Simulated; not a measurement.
## Electronic structure of C3HB in real space

```xyz
5

C    -0.2159   -0.4547   -0.5314
C    -0.1214    0.8418    0.2003
C     0.0207   -0.4086    0.8770
B    -0.3685    0.8291   -1.2658
H    -0.5512    1.4101   -2.2717
```

Geometry: PBE0-D4/def2-TZVP.

Method: isolated molecule in a Gaussian basis; Kohn-Sham density functional theory, functional PBE0.

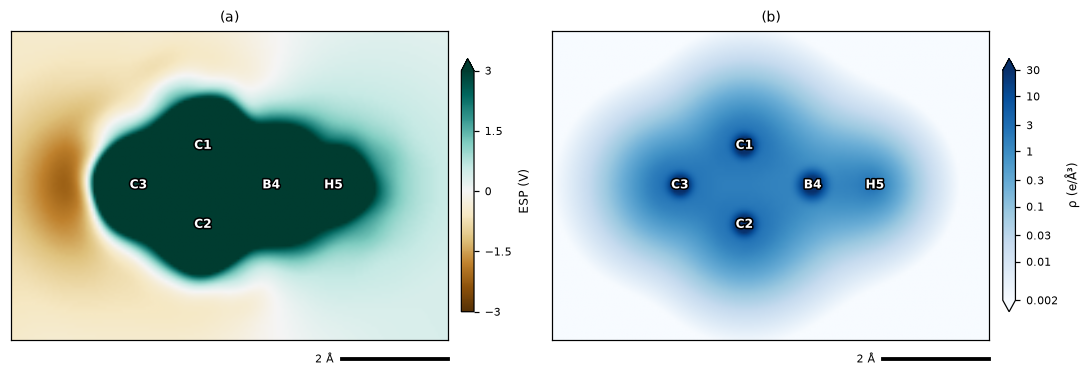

Figure 1. (a) electrostatic potential; (b) electron density on the molecular plane.

Read the bonding off the picture.

Answer. The plane passes through C, B and H nuclei. C–C (1.43 Å): the density is about 1.9 e/Å³ at the midpoint. C–B (1.49 Å): ρ is about 1.5 e/Å³ halfway. B–H (1.18 Å): ρ is about 1.3 e/Å³ halfway. C–C (1.49 Å): ρ is about 1.6 e/Å³ halfway. In this plane, outside the dense part of the molecule, the potential is most negative (−2.2 V) near C3.

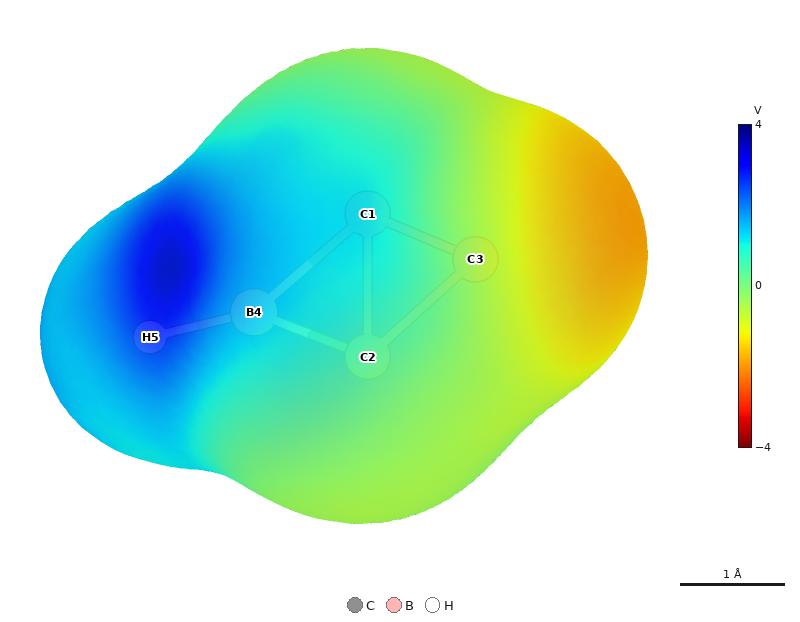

Figure 2. The electrostatic potential painted on the density surface at 0.004 e/bohr³, seen at a tilt; red is negative and blue positive.

Which sites attract a positive test charge, and which a negative one?

Answer. A positive charge is drawn to the negative regions and a negative charge to the positive ones. The most negative region (about −2.0 V) lies over C3, the most positive (about +3.3 V) over B4.

How polar is the molecule by this calculation?

Answer. Its dipole moment is 3.25 D.

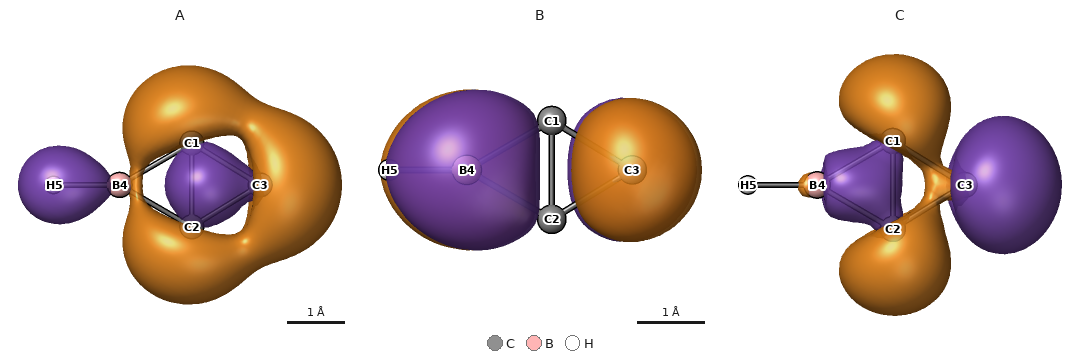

Figure 3. Three frontier orbitals at ±0.1 Å⁻³ᐟ² (orange and purple are the two phases), in no order.

Which picture is the HOMO−1, the HOMO and the LUMO?

Answer. A is the HOMO−1 (−9.62 eV). By Hirshfeld shares it lies mainly on C3 (about 35 %), C1 (about 25 %), C2 (about 25 %) and B4 (about 5 %); it is symmetric in the molecular plane (an in-plane orbital: σ, lone-pair or in-plane π type). C is the HOMO (−7.37 eV). By Hirshfeld shares it lies mainly on C3 (about 45 %), C1 (about 25 %) and C2 (about 25 %); it is symmetric in the molecular plane (an in-plane orbital: σ, lone-pair or in-plane π type). B is the LUMO (−3.46 eV). Its weight (Hirshfeld) is mainly on B4 (about 40 %), C3 (about 35 %), C2 (about 10 %) and C1 (about 10 %); it changes sign across the molecular plane (π type); π-bonding across C1–C2.

What is the HOMO–LUMO gap?

Answer. 3.91 eV between the orbital energies.

Cost: the run behind this (5 atoms in its input) needed 3.9 s of wall time on 2 threads of Intel Xeon at 2.5 GHz (Skylake/Cascade Lake). The command was `dft run input.yaml --threads 2 --pin off --max-ram 4350MiB --events-out events.jsonl --progress --plain --runs-dir runs`. The host was shared, so the time is rough. The program was a development build.
